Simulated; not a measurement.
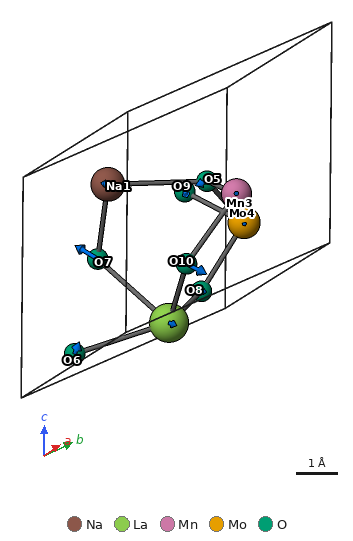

This is a relaxation of a crystal of NaLaMnMoO6 (a generated structure, set up in P1). The starting structure is drawn; blue arrows show the displacements (the part carried along by the change of the cell is left out), at their true length.

A ball-and-stick model of the cell of the calculation, seen from a free direction.

The run lets cell and atoms move.

These are results of Kohn-Sham DFT of a periodic cell, PBE, built-in PAW, not measurements.

Input file:
```yaml
crystal:
  lattice:
    - [5.43212, -0.0113, -0.00034]
    - [2.44365, 4.93484, -0.01855]
    - [0.1094, 2.68471, 5.04562]
  atoms:
    - { symbol: Na, position: [0.6974, 0.05972, 0.73638] }
    - { symbol: La, position: [0.41072, 0.51412, 0.00994] }
    - { symbol: Mn, position: [0.92147, 0.57866, 0.41655], spin: 4.0 }
    - { symbol: Mo, position: [0.21633, 0.9787, 0.33337], spin: 1.0 }
    - { symbol: O, position: [0.56869, 0.61375, 0.56391] }
    - { symbol: O, position: [0.40995, 0.05114, 0.05764] }
    - { symbol: O, position: [0.31236, 0.2107, 0.45135] }
    - { symbol: O, position: [0.04288, 0.86047, 0.1214] }
    - { symbol: O, position: [0.05836, 0.76646, 0.60633] }
    - { symbol: O, position: [0.86183, 0.36628, 0.20313] }
hamiltonian:
  xc: pbe
  pseudopotentials: { kind: paw }
magnetization:
  spin_polarized: true
kpoints:
  mp_grid: { grid: [4, 5, 4] }
scf:
  occupations: { method: fermi_dirac, width: 0.05 }
output:
  forces: true
  stress: true
  eigenvalues: true
relax:
  f_tol: 0.01
  max_steps: 40
  cell: { stress_tol: 0.05, p_target: 10.0 }
```

Command:
```bash
dft run input.yaml --threads 8 --pin off --max-ram 20480MiB --backend cpu --events-out ev --progress --plain --runs-dir out
```

**Which element moves most?**

Oxygen: up to 0.75 Å, against 0.24 Å for lanthanum.

**Describe the change and its energy.**

The largest move relative to the cell is that of an O atom, 0.75 Å roughly along [−1 −3 3]. By element the largest moves are O 0.75 Å, La 0.24 Å, Na 0.21 Å, Mo 0.11 Å, Mn 0.08 Å. The volume changes by −10.4 %, with a 5.432 → 5.419 Å (−0.2 %), b 5.507 → 5.418 Å (−1.6 %), c 5.716 → 5.709 Å (−0.1 %), α 64.8° → 61.7°, β 89.0° → 90.0°, γ 63.8° → 60.0°. Some distances before and after: La–O 3.606 → 2.466 Å, Na–O 3.299 → 2.320 Å, La–O 2.567 → 3.481 Å, Mn–O 2.822 → 2.246 Å. New bonds form: La–O (3.61 → 2.47 Å), Mn–O (2.82 → 2.25 Å), Na–O (3.30 → 2.32 Å). Bonds break: La–O (2.57 → 3.48 Å). Bond angles that change, for instance: O–Mn–O 135.2° → 108.8°, O–Mo–O 107.4° → 84.5°, La–O–Mo 132.1° → 111.3°. The space group (tolerance 0.01 Å) goes from P1 (No. 1) to R3 (No. 146). After 16 accepted moves (18 points after the start) the energy has risen by 19.5 meV per atom. With the target pressure of 10 GPa, the enthalpy E + pV changes by −68.5 meV per atom. The largest force component goes from 0.015 to 0.0046 eV/Å. The pressure goes from 0.01 to 10.00 GPa. The SCF was repeated twice at an unchanged geometry on a basis and grid sized afresh for the cell, which shifted the energy by 1.6 meV per atom at most. Cost: 5.2 min on 8 threads of Arm Neoverse V1 (shared host), peak memory 1 GiB.
